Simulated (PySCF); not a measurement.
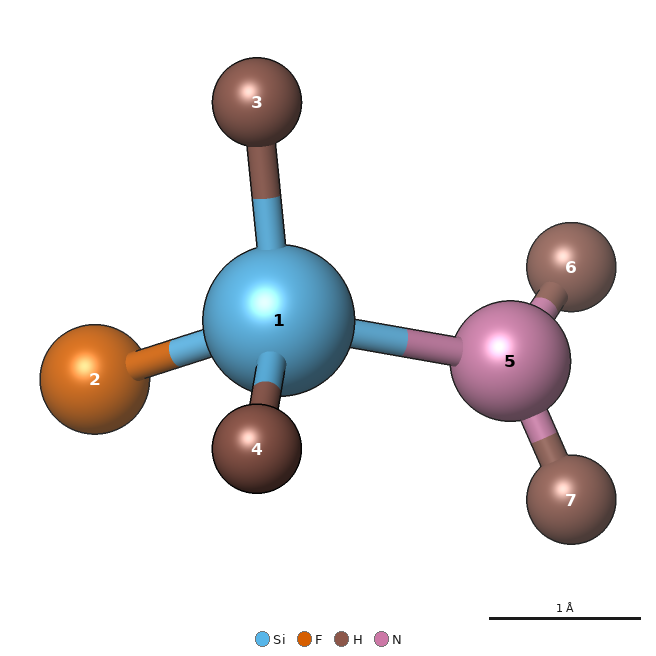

The computed structure is the end point of a PBE0-D4/def2-TZVP optimisation. No frequency run is at hand to confirm it as a minimum.

Which atoms are bonded, and how long are the bonds?

```tsv
bond	length (Å)
Si1–F2	1.604
Si1–H3	1.479
Si1–H4	1.479
Si1–N5	1.696
N5–H6	1.006
N5–H7	1.006
```

Timing: a run of the PBE0-D4/def2-TZVP relaxation behind this (7 atoms in its input) needed 15 s on 4 threads of Arm Neoverse V2. The host was shared with other jobs.
